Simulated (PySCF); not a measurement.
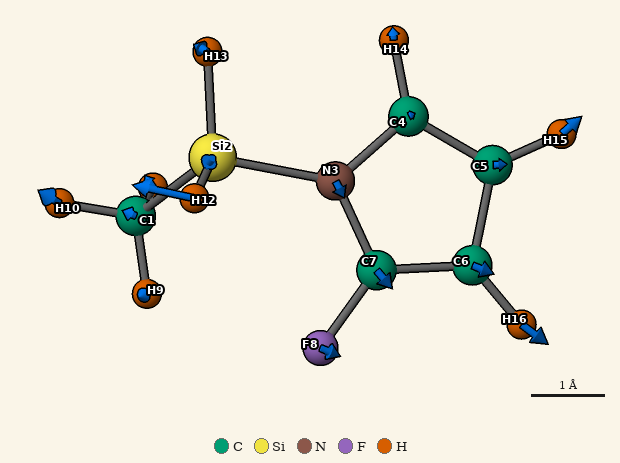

A relaxation of C5H8FNSi. The starting structure is drawn; blue arrows show the displacements, 10 times their true length. The two geometries are superimposed by the best rigid fit.

A ball-and-stick model, seen face on.

The start comes from GFN2-xTB.

These are results of PBE0-D3(BJ)/def2-SVP geometry optimisation, gas phase (PySCF), not measurements. 

Question: Describe the change and its energy.

Answer: The largest move after the best rigid fit is that of an H atom, 0.089 Å. Largest moves by element: H 0.089 Å, C 0.036 Å, F 0.033 Å, Si 0.032 Å, N 0.028 Å. Near-neighbour distances that change, for instance: C–Si 1.894 → 1.864 Å, H–Si 1.463 → 1.491 Å, N–Si 1.763 → 1.785 Å, C–N 1.372 → 1.389 Å. Bond angles that change, for instance: H–Si–H 112.3° → 110.0°, N–Si–H 106.5° → 108.7°. Over 7 geometry steps the energy falls by 2.19 kcal/mol. The run took of the order of 3 core-minutes on a shared host.
